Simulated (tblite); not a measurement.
**C3H8O: molecular dynamics (part 1 of 2)**

C3H8O (methoxyethane), SMILES CCOC, computed with GFN2-xTB Langevin dynamics, gas phase (tblite 0.8.0).

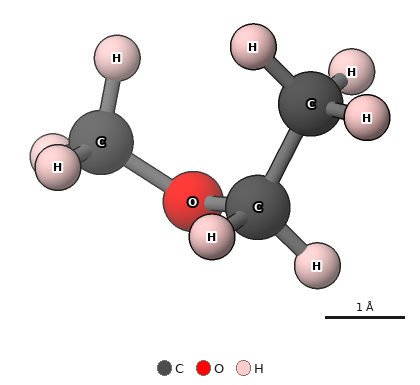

The structure as given in the input (ball-and-stick view, seen at a tilt).

Input
```
{"job": {"kind": "md", "xc": "GFN2-xTB", "basis": "xTB", "temperature": 200, "steps": 2000, "every": 50}, "charge": 0, "multiplicity": 1}
C      1.397494     0.383538     0.131468
C      0.479235    -0.713919    -0.403602
O     -0.764704    -0.249922    -0.877475
C     -1.630263     0.230044     0.119911
H      1.503969     1.172559    -0.608726
H      2.377095    -0.035162     0.344901
H      1.000204     0.813304     1.047716
H      0.941256    -1.192447    -1.270839
H      0.321305    -1.475771     0.376186
H     -2.597921     0.375580    -0.357297
H     -1.291655     1.186270     0.534378
H     -1.734815    -0.494759     0.937352
```

The first line tells a small driver script what to run in tblite; the rest is the geometry in Å.

Command:
```bash
OMP_NUM_THREADS=1 python <driver script> task.json out
```

What the program printed
```
t/fs     T/K      E/eV
    0.0   174.3   -396.04936
   25.0   104.0   -395.84475
   50.0   124.0   -395.72334
   75.0   198.8   -395.81114
  100.0   178.8   -395.76886
  125.0   181.7   -395.71141
  150.0   170.5   -395.65435
  175.0   278.2   -395.69716
  200.0   238.8   -395.64545
  225.0   259.0   -395.57104
  250.0   253.9   -395.57090
  275.0   339.1   -395.79716
  300.0   383.6   -395.70282
  325.0   297.3   -395.53761
  350.0   367.3   -395.47817
  375.0   390.9   -395.65208
  400.0   360.7   -395.72841
  425.0   230.1   -395.62062
  450.0   267.5   -395.51495
  475.0   239.8   -395.49971
  500.0   230.7   -395.62316
  525.0   323.3   -395.75424
  550.0   319.4   -395.58831
  575.0   306.0   -395.63131
  600.0   294.8   -395.62860
  625.0   232.8   -395.55899
  650.0   256.7   -395.62210
  675.0   204.7   -395.67445
  700.0   298.0   -395.77257
  725.0   117.9   -395.53130
  750.0   119.2   -395.65031
  775.0   189.7   -395.77236
  800.0   193.5   -395.79540
  825.0   267.6   -395.84387
  850.0   155.4   -395.65225
  875.0   204.5   -395.69483
  900.0   180.3   -395.77736
  925.0   150.0   -395.76219
  950.0   172.7   -395.71672
  975.0   273.5   -395.78170
 1000.0   190.3   -395.82979
```

Trajectory as extended XYZ (Å, eV, eV/Å), 38 of the 41 frames kept, from step=0 to step=40
```
12
Properties=species:S:1:pos:R:3:forces:R:3 step=0 time_fs=0.0 energy=-396.04936 temperature=174.3
C     1.3975    0.3835    0.1315   -0.0011   0.0053   0.0035
C     0.4792   -0.7139   -0.4036   -0.0001   0.0016   0.0014
O    -0.7647   -0.2499   -0.8775   -0.0041   0.0040   0.0020
C    -1.6303    0.2300    0.1199   -0.0047   0.0030   0.0023
H     1.5040    1.1726   -0.6087   -0.0015  -0.0006  -0.0061
H     2.3771   -0.0352    0.3449   -0.0009  -0.0045  -0.0060
H     1.0002    0.8133    1.0477    0.0021   0.0050   0.0069
H     0.9413   -1.1924   -1.2708    0.0035  -0.0017  -0.0017
H     0.3213   -1.4758    0.3762   -0.0017  -0.0036   0.0051
H    -2.5979    0.3756   -0.3573    0.0029  -0.0015  -0.0056
H    -1.2917    1.1863    0.5344    0.0044  -0.0076   0.0038
H    -1.7348   -0.4948    0.9374    0.0012   0.0006  -0.0057
12
Properties=species:S:1:pos:R:3:forces:R:3 step=1 time_fs=25.0 energy=-395.84475 temperature=104.0
C     1.4113    0.3510    0.1362    1.1074   0.1310  -0.5961
C     0.4924   -0.7104   -0.4135   -0.1787   0.2263  -1.1896
O    -0.7473   -0.1830   -0.8468    0.4290  -0.2001  -1.1617
C    -1.6642    0.2080    0.1018   -1.0514  -0.4486   0.2618
H     1.6336    1.1128   -0.6273   -0.2532  -0.2141   0.2350
H     2.3797   -0.1163    0.3831   -0.4570   0.2650   0.2269
H     0.9593    0.8379    0.9899    0.1283  -0.0429   0.1830
H     0.8860   -1.2683   -1.2852    0.1384   0.7955  -0.1429
H     0.3790   -1.5035    0.2721   -0.5883  -0.8589   1.5441
H    -2.6569    0.2537   -0.3801    0.4249   0.1764  -0.0917
H    -1.4670    1.1525    0.5832    0.2680   0.5496   0.1101
H    -1.7633   -0.5528    0.8640    0.0325  -0.3792   0.6212
12
Properties=species:S:1:pos:R:3:forces:R:3 step=2 time_fs=50.0 energy=-395.72334 temperature=124.0
C     1.4961    0.2961    0.1815   -0.0948   0.3311   0.1508
C     0.4284   -0.6533   -0.3895    1.0758  -1.1484  -0.6182
O    -0.7754   -0.1372   -0.9099    1.0600  -0.0681  -0.0802
C    -1.6762    0.1739    0.0950   -0.2201  -0.4137   0.4486
H     1.6682    1.0660   -0.5559   -0.0711   0.4263  -0.1522
H     2.4702   -0.2402    0.2388   -0.8952   0.2699   0.5011
H     1.1929    0.8099    1.1431    0.4477  -0.8932  -0.9931
H     0.9104   -1.2850   -1.1713   -0.1691   0.9465  -0.4624
H     0.2476   -1.4666    0.3002   -0.6334  -0.0422   1.1064
H    -2.6542    0.2139   -0.3448   -0.5097   0.1496  -0.2812
H    -1.4595    1.1022    0.5989    0.1629   0.5775   0.1559
H    -1.6698   -0.6196    0.8469   -0.1531  -0.1353   0.2244
12
Properties=species:S:1:pos:R:3:forces:R:3 step=3 time_fs=75.0 energy=-395.81114 temperature=198.8
C     1.4777    0.2492    0.1601   -0.1162  -0.0145   0.4371
C     0.4549   -0.6862   -0.4445   -0.2511  -2.0358   1.2002
O    -0.7453   -0.1465   -0.8733   -1.0167   0.5710  -0.1893
C    -1.6983    0.2544    0.1146    0.8277  -0.7849   0.3900
H     1.4802    1.1622   -0.3835    0.0714   0.8064  -0.5553
H     2.4652   -0.1947    0.0788   -0.0325  -0.0019   0.3224
H     1.2109    0.5019    1.2004    0.3093  -0.2874  -0.3712
H     0.8334   -1.3210   -1.2479    0.2545   0.7083  -0.6745
H     0.2579   -1.5117    0.3019   -0.1862   0.5625   0.1411
H    -2.6529    0.4152   -0.3533   -0.2262  -0.1822  -0.4182
H    -1.4260    1.1716    0.6079    0.3873   0.6119   0.1552
H    -1.7898   -0.5053    0.9192   -0.0214   0.0467  -0.4375
12
Properties=species:S:1:pos:R:3:forces:R:3 step=4 time_fs=100.0 energy=-395.76886 temperature=178.8
C     1.3837    0.2597    0.1868    0.3333   0.4144  -2.0065
C     0.4743   -0.7418   -0.4709   -0.4457  -1.8213   0.6605
O    -0.7345   -0.1888   -0.8559   -1.4863   0.1872  -0.4323
C    -1.6342    0.3266    0.1192   -0.1964  -1.1770   0.0840
H     1.2072    1.2113   -0.3603    0.5971  -0.4726   0.2782
H     2.3904   -0.1080    0.0902    0.4662   0.2744  -0.0838
H     1.1820    0.4281    1.1878   -0.5304   0.1549   1.8988
H     0.8631   -1.1517   -1.4132    0.2412   0.3860   0.0573
H     0.3305   -1.6899    0.1732   -0.0139   1.1120  -0.3013
H    -2.5323    0.6787   -0.4156    0.4293  -0.3354   0.1304
H    -1.1958    1.1546    0.6283    0.3344   0.7255   0.5199
H    -1.9295   -0.4477    0.8940    0.2712   0.5519  -0.8050
12
Properties=species:S:1:pos:R:3:forces:R:3 step=5 time_fs=125.0 energy=-395.71141 temperature=181.7
C     1.3882    0.2823    0.2260   -0.7669  -0.2130   0.2990
C     0.4448   -0.7523   -0.5030   -0.0585  -0.7125   0.9826
O    -0.8264   -0.2641   -0.9092    0.3377   0.3263   0.7509
C    -1.5238    0.3747    0.1362   -0.4066   0.2735   0.2889
H     1.2679    1.2368   -0.3163    0.7544  -0.5393   0.1087
H     2.4035   -0.1325    0.3277   -0.4014   0.4148  -0.7542
H     1.1357    0.5171    1.2935   -0.3344  -0.4913  -0.8775
H     0.8788   -1.1265   -1.4528    0.0558   0.2984   0.6194
H     0.2558   -1.6539    0.1874    0.4125   0.9111  -0.6619
H    -2.3847    0.8911   -0.2888    0.1521   0.0698  -0.2698
H    -0.8882    1.0985    0.6565   -0.1253   0.0989  -0.1635
H    -1.9495   -0.2727    0.9232    0.3805  -0.4367  -0.3226
12
Properties=species:S:1:pos:R:3:forces:R:3 step=6 time_fs=150.0 energy=-395.65435 temperature=170.5
C     1.3486    0.2708    0.1651    0.5377  -0.8855   2.5592
C     0.4352   -0.7813   -0.4733    0.0154  -0.2655   1.2847
O    -0.7858   -0.2416   -0.8682   -0.2736  -0.0813  -0.1885
C    -1.5253    0.3906    0.1277    0.5032   0.7727   0.4910
H     1.3027    1.1430   -0.4278    0.4342   0.7964  -0.5348
H     2.3327   -0.1972    0.2755    0.0860   0.4261  -0.6454
H     1.1789    0.5793    1.2784   -0.5448  -0.6121  -1.8408
H     0.8883   -1.1090   -1.4167   -0.0006  -0.2452   0.3429
H     0.2711   -1.6432    0.2671    0.2367   0.6963  -0.9168
H    -2.4244    0.6585   -0.3578   -0.9569   0.7604  -0.5828
H    -1.0218    1.2816    0.5850   -0.2652  -0.4503  -0.5570
H    -1.8395   -0.2227    0.9506    0.2278  -0.9122   0.5884
12
Properties=species:S:1:pos:R:3:forces:R:3 step=8 time_fs=200.0 energy=-395.64545 temperature=238.8
C     1.4716    0.3150    0.1396    1.7117  -0.1931  -3.1221
C     0.4659   -0.6937   -0.3513   -0.6161  -0.2465  -0.8433
O    -0.7694   -0.1626   -0.8998    0.9290  -0.1236   1.0272
C    -1.6948    0.2018    0.0996   -0.8272  -0.4037  -0.1942
H     1.5179    1.0873   -0.6612   -0.0282  -0.1594   0.6661
H     2.5138   -0.0951    0.1814   -0.9478  -0.0830  -0.0682
H     1.2936    0.7369    1.0417   -0.8822   1.2748   2.6084
H     0.9239   -1.1516   -1.2235   -0.0458  -0.4249  -0.1592
H     0.2441   -1.4569    0.4048   -0.0498   0.0202  -0.0480
H    -2.6726   -0.3237   -0.1295    0.7183   0.9726  -0.0212
H    -1.7905    1.3026    0.2184   -0.1498  -0.6086  -0.3201
H    -1.3978   -0.2103    1.0534    0.1881  -0.0248   0.4745
12
Properties=species:S:1:pos:R:3:forces:R:3 step=9 time_fs=225.0 energy=-395.57104 temperature=259.0
C     1.4781    0.4001    0.0534    0.5256   0.7983  -0.7120
C     0.4766   -0.6778   -0.3886    1.5304  -0.2534  -1.0847
O    -0.7401   -0.1860   -0.7914    0.2343  -0.0547  -2.0028
C    -1.7303    0.1250    0.1115   -0.4243  -0.6341  -0.1467
H     1.6815    1.0796   -0.8211   -0.4219  -0.3840   0.9818
H     2.4894    0.0796    0.3939   -1.0003  -0.3215  -0.2249
H     0.9928    0.9307    0.8818    0.3269   0.1909  -0.3355
H     0.8205   -1.2620   -1.2829    0.1644   0.5030   0.5485
H     0.3740   -1.3632    0.3990   -0.2480  -1.2436   1.4025
H    -2.5846   -0.5374   -0.0534   -0.3272   0.0231  -0.2441
H    -1.9676    1.1302   -0.1510   -0.6601   0.9014   0.6687
H    -1.4221   -0.0876    1.1057    0.3001   0.4747   1.1491
12
Properties=species:S:1:pos:R:3:forces:R:3 step=10 time_fs=250.0 energy=-395.57090 temperature=253.9
C     1.4738    0.5245   -0.0042   -1.0489  -0.5571   1.5659
C     0.4968   -0.6368   -0.3911    1.6547   0.4807  -0.3221
O    -0.7429   -0.2459   -0.8165   -1.3398   0.3436  -0.5427
C    -1.7595    0.0306    0.1858    2.6330  -0.7339  -0.3881
H     1.7182    1.0723   -0.8566   -0.0776   1.2464  -1.2094
H     2.4319    0.1564    0.3515   -0.1816  -0.3818   0.3104
H     1.0015    1.1557    0.8212    0.6380  -0.6747  -1.2411
H     0.9262   -1.2550   -1.2062   -0.0345   0.4275   0.1778
H     0.4196   -1.2558    0.4553   -0.1196  -1.1460   1.3736
H    -2.4934   -0.7217    0.1544   -0.9248  -1.1363  -0.0304
H    -2.1575    0.9281   -0.1624   -0.7649   1.6528   0.1831
H    -1.2510    0.0197    1.1512   -0.4339   0.4789   0.1230
12
Properties=species:S:1:pos:R:3:forces:R:3 step=11 time_fs=275.0 energy=-395.79716 temperature=339.1
C     1.4113    0.6565   -0.0826   -0.4015  -0.4692  -0.1559
C     0.5423   -0.5932   -0.3312    0.3218  -0.2347  -0.7778
O    -0.7516   -0.3466   -0.8480   -0.9189   0.2886   1.3775
C    -1.7217   -0.0460    0.2342    1.3149   0.5774  -1.3367
H     1.5754    1.2024   -1.0040   -0.1146   0.0375  -0.0840
H     2.3731    0.3599    0.3132    0.1065  -0.1235   0.0803
H     0.9209    1.2942    0.6339   -0.0840   0.3252   0.1843
H     1.0477   -1.2416   -1.0714   -0.1845   0.3000   0.0065
H     0.4556   -1.1948    0.5642    0.0541  -0.1229   0.5490
H    -2.2785   -0.9052    0.5509    0.1450  -0.8349   0.1815
H    -2.4785    0.6287   -0.1881    0.5478   0.1938   0.1755
H    -1.1184    0.3782    1.0545   -0.7866   0.0626  -0.2003
12
Properties=species:S:1:pos:R:3:forces:R:3 step=12 time_fs=300.0 energy=-395.70282 temperature=383.6
C     1.2396    0.7710   -0.1909    1.2487   0.3249  -0.6384
C     0.5833   -0.5841   -0.2638    0.9237  -0.8174  -0.6682
O    -0.7008   -0.4223   -0.7714   -0.6764  -0.7020  -0.6320
C    -1.6418   -0.1018    0.2068   -0.4393   0.6450   0.2401
H     1.3141    1.2987   -1.1801    0.0692  -1.0113   0.5994
H     2.2315    0.6508    0.2421    0.0283   0.2820  -0.0678
H     0.6685    1.4484    0.3789   -0.5593   0.6413   1.0659
H     1.1727   -1.2025   -0.9711   -0.4215   0.2393  -0.3072
H     0.6404   -1.2342    0.6435   -0.3788   0.9345   0.0992
H    -1.7563   -0.9710    0.8868    0.0816   0.6489   0.1778
H    -2.6316    0.0630   -0.2824    0.8149  -0.0166   0.1953
H    -1.3094    0.8638    0.7125   -0.6911  -1.1686  -0.0642
12
Properties=species:S:1:pos:R:3:forces:R:3 step=13 time_fs=325.0 energy=-395.53761 temperature=297.3
C     1.2251    0.9153   -0.2755   -0.4492   0.6104   0.5333
C     0.6201   -0.4893   -0.2344   -0.5032  -0.0208   0.8541
O    -0.7285   -0.5863   -0.7286    2.2426  -0.1682  -1.1521
C    -1.6338   -0.1699    0.1890    0.2500   0.3338   2.0904
H     1.2745    1.4291   -1.2330    0.1574  -0.7412  -0.3930
H     2.2312    0.7555    0.1274   -0.2889   0.6957   0.0323
H     0.5998    1.6513    0.2990    0.8055  -0.8984   0.1390
H     1.2671   -1.2017   -0.7323   -0.1644  -0.0437  -0.7549
H     0.6723   -0.8477    0.8524   -0.4183   0.4808  -0.8683
H    -1.4545   -0.8784    1.0685   -0.5308   1.4363  -0.0203
H    -2.6006   -0.3820   -0.1693   -1.2247  -0.1830  -0.6292
H    -1.5879    0.9595    0.4115    0.1241  -1.5016   0.1684
12
Properties=species:S:1:pos:R:3:forces:R:3 step=14 time_fs=350.0 energy=-395.47817 temperature=367.3
C     1.2533    1.0516   -0.3670   -2.3798   0.4761   0.3416
C     0.7097   -0.3868   -0.2157   -0.8760  -0.5835   1.3258
O    -0.6848   -0.7138   -0.5824    2.0798   0.4465  -1.1333
C    -1.7685   -0.2595    0.1517   -0.3297  -1.7254   0.6519
H     1.1350    1.3531   -1.3831    0.4375  -0.1279  -1.0514
H     2.2788    1.1039   -0.0557    0.0844   0.0834   0.2281
H     0.5822    1.8400    0.1033    0.9796  -1.1098   0.3538
H     1.2878   -1.0316   -0.8788   -0.1227  -0.0347  -0.0546
H     0.8896   -0.7828    0.8554   -0.3208   0.6720  -1.1407
H    -1.5601   -0.5726    1.1897   -0.3162   1.0794   0.2373
H    -2.6215   -0.9241   -0.1256    0.4437   0.3010  -0.2046
H    -2.0948    0.7443   -0.0718    0.3201   0.5229   0.4462
12
Properties=species:S:1:pos:R:3:forces:R:3 step=15 time_fs=375.0 energy=-395.65208 temperature=390.9
C     1.0648    1.1054   -0.4656   -0.4503  -0.3271  -1.1288
C     0.7168   -0.3256   -0.1664    0.5305  -0.8761   1.3391
O    -0.5514   -0.7822   -0.5066   -0.5814  -0.5199  -0.6781
C    -1.7285   -0.3092    0.1253   -0.3722  -2.1963  -1.5284
H     0.7824    1.3165   -1.5106    0.6816  -0.0593   0.2448
H     2.0977    1.2322   -0.2185    0.5254   0.3010  -0.3433
H     0.4904    1.7656    0.1035   -0.8726   1.0711   1.1370
H     1.3812   -0.9449   -0.7830   -0.0998  -0.1796   0.1640
H     0.9559   -0.5593    0.9363   -0.3293   0.2638  -1.0170
H    -1.5728   -0.1137    1.1198    0.4624   0.8326   2.4154
H    -2.4821   -1.1554    0.0977    0.7971   0.5753  -0.1620
H    -2.1689    0.4881   -0.4134   -0.2914   1.1145  -0.4428
12
Properties=species:S:1:pos:R:3:forces:R:3 step=16 time_fs=400.0 energy=-395.72841 temperature=360.7
C     0.8523    1.1411   -0.5184    0.6698   0.2312   0.9115
C     0.6923   -0.3259   -0.1120    1.2625   0.6804   0.2569
O    -0.4799   -0.9100   -0.5489   -1.2946   0.2934   1.2349
C    -1.5774   -0.2686    0.1461   -0.4758  -0.4162  -0.9876
H     0.4983    1.3308   -1.5059   -0.0424   0.0791  -0.5900
H     1.9015    1.4281   -0.3872   -0.1022  -0.1525  -0.4509
H     0.3427    1.7645    0.1919   -0.6215   0.4269   0.1079
H     1.5578   -0.8290   -0.5486   -0.2834  -0.5818  -0.0338
H     0.7986   -0.3286    1.0034   -0.0934  -0.4602  -0.4756
H    -1.2944    0.1705    1.0802    0.4490  -0.0154   0.6604
H    -2.4389   -0.9227    0.3382    0.5559  -0.3925  -0.2449
H    -1.9719    0.5417   -0.4568   -0.0239   0.3076  -0.3888
12
Properties=species:S:1:pos:R:3:forces:R:3 step=17 time_fs=425.0 energy=-395.62062 temperature=230.1
C     0.7560    1.2073   -0.5112   -0.8584  -1.2861   2.0676
C     0.7887   -0.3476   -0.1735    0.2910   1.8137  -0.8235
O    -0.4527   -0.9666   -0.4077   -0.5589  -0.1154   0.5126
C    -1.5960   -0.2580    0.0760    1.4136   1.7822   0.5852
H     0.4533    1.2810   -1.5260   -0.3397   0.4888  -0.5919
H     1.7087    1.6724   -0.3359    0.3256  -0.0477  -0.0622
H     0.0205    1.6351    0.2371    0.8638  -0.0146  -1.2047
H     1.5341   -0.7796   -0.8623   -0.4268  -0.2914   0.3077
H     1.1342   -0.4367    0.8541   -0.0827  -0.3032   0.3160
H    -1.5377    0.1035    1.1528    0.2190  -0.8809  -0.7826
H    -2.5048   -0.7688   -0.0721   -0.5747  -1.1095  -0.1670
H    -1.6650    0.6805   -0.4906   -0.2718  -0.0359  -0.1573
12
Properties=species:S:1:pos:R:3:forces:R:3 step=18 time_fs=450.0 energy=-395.51495 temperature=267.5
C     0.7407    1.2292   -0.4278    0.4748  -1.1080  -0.2909
C     0.8140   -0.3551   -0.2585   -0.0824   3.2001  -1.3812
O    -0.4404   -0.9183   -0.3246   -0.1688  -2.2323  -0.4512
C    -1.6064   -0.3130    0.0193   -1.4358   2.3036   1.0655
H     0.3765    1.3809   -1.4654    0.0053   0.3294   0.8802
H     1.7519    1.6511   -0.3490   -0.3925  -0.1673   0.0056
H     0.1005    1.6617    0.3452    0.1581   0.0115  -0.4171
H     1.3479   -0.6571   -1.1738    0.0955  -0.4926   0.4678
H     1.3394   -0.5919    0.6326    0.4992  -0.4048   0.9282
H    -1.7468    0.0040    1.1284    0.4470  -0.7552  -1.1354
H    -2.4296   -0.9830   -0.2552    0.3187   0.0087   0.1637
H    -1.7781    0.6590   -0.5314    0.0809  -0.6931   0.1649
12
Properties=species:S:1:pos:R:3:forces:R:3 step=19 time_fs=475.0 energy=-395.49971 temperature=239.8
C     0.7533    1.3029   -0.3283    0.2716  -1.2121  -2.5511
C     0.7639   -0.2605   -0.3585   -0.6246   1.7658   1.5955
O    -0.4193   -1.0049   -0.3762   -0.9296  -0.3673  -0.8018
C    -1.6113   -0.3800    0.0267   -0.2958   0.1963   1.4421
H     0.2636    1.7487   -1.2208    0.5551  -0.1960   0.4986
H     1.8226    1.4834   -0.2911   -0.0410   0.6467  -0.2749
H     0.3164    1.6768    0.5317   -0.9232   0.6177   1.5255
H     1.4162   -0.5810   -1.1381    0.2649  -0.5220  -0.4784
H     1.1661   -0.3849    0.6375    0.8810  -0.9254   0.4649
H    -1.5497    0.0026    1.1110    0.0406  -0.4603  -1.1048
H    -2.4487   -1.1308    0.0144    0.9625   0.6351  -0.2556
H    -1.8421    0.4906   -0.5961   -0.1615  -0.1786  -0.0599
12
Properties=species:S:1:pos:R:3:forces:R:3 step=21 time_fs=525.0 energy=-395.75424 temperature=323.3
C     0.6882    1.2590   -0.2284   -0.8946   0.7245   0.0550
C     0.7546   -0.2583   -0.1729    1.3875   0.1946   0.8469
O    -0.4010   -0.8477   -0.6726    0.2356  -0.5699  -0.0185
C    -1.5361   -0.4908    0.0542   -1.0164  -0.1826  -0.3607
H     0.2367    1.5084   -1.1661    0.1989   0.2447  -1.0223
H     1.6460    1.7501   -0.1296    0.0673  -0.0920   0.1085
H    -0.0517    1.7178    0.4567    0.7095  -0.4633   0.2949
H     1.6176   -0.6049   -0.7989   -0.7631   0.0983   0.3905
H     0.9797   -0.5291    0.9107   -0.3164  -0.2154  -0.8987
H    -1.2779   -0.0402    0.9837    0.1451   0.4346   0.7993
H    -2.1649   -1.3519    0.2892    0.1748  -0.3624  -0.1754
H    -2.1710    0.1894   -0.5237    0.0718   0.1891  -0.0194
```

Timing: the tblite run behind this (12 atoms in its input) took 17 s on one thread (processor not recorded).
